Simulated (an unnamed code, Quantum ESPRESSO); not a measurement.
# HfO2, fluorite type, strained in the (001) plane: the gap on the mesh at a withheld member of a series

How the rows were computed: Quantum ESPRESSO 7.5, PBE, JTH PAW. The cubic cell is relaxed first; each member is held at its strain in the plane while the axis along [001] relaxes. pwcond (ikind = 0) gives the complex bands along [001] at three points across. Fixed occupations. The series steps biaxial strain in the plane.

```
biaxial strain in the plane  gap on the mesh (eV)
                       -4 %                 3.308
                       -3 %                 3.504
                       -2 %                 3.669
                       -1 %                 3.790
                        0 %                 3.805
                        1 %                 3.659
                        2 %                 3.492
                        3 %                 3.299
```

To predict: What is the gap on the mesh at 4 %?

**Worked estimate.** The rows at 2 % and 3 % give a slope of (3.299 − (3.492))/(3 − (2)) = −0.193, so a straight line gives 3.106 eV. A parabola through these and the row at 1 % gives 3.080 eV.

**Check.** 3.110 eV. The line misses by −0.004 and the parabola by −0.030 eV. The line does better here.

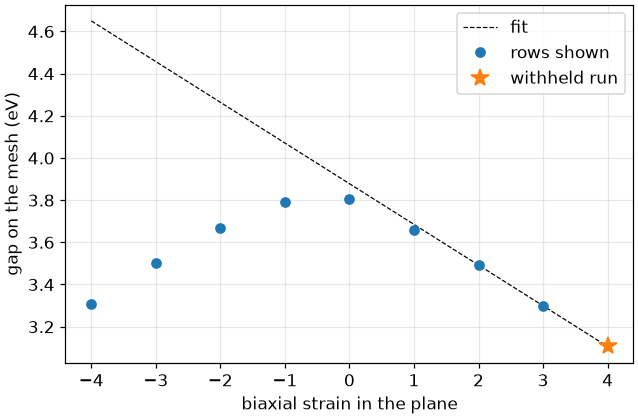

The rows shown, the fit and the withheld run.

**Limits.** Atoms keep their symmetric sites, so polar or tilted distortions are left out; semilocal gaps and decay constants are too small; no spin-orbit coupling; three points across.

Measured cost of this study's runs, whether or not they are used above (PBE, HfO2, 6 atoms), all on 4 MPI ranks of Arm Neoverse V1, shared host:

| program | run | k-mesh | cutoff | runs | wall time |
| --- | --- | --- | --- | --- | --- |
| Quantum ESPRESSO's pw.x | cell relaxation | 8×8×6 | 56 Ry | 9 | 89 s to 3.4 min each |
| Quantum ESPRESSO's pw.x | SCF | 8×8×6 | 45 Ry | 9 | 29 to 42 s each |
| Quantum ESPRESSO's pwcond.x | complex bands | – | – | 9 | 2.3 to 3.1 min each |

Each time is that of one step. Some steps read the files of earlier runs, which need not all be listed here.

[Logs are printed without paths, hosts, clocks, repeated set-up lines and the standing remarks that a program may print on its own settings, such as how far it seeks lower states.]
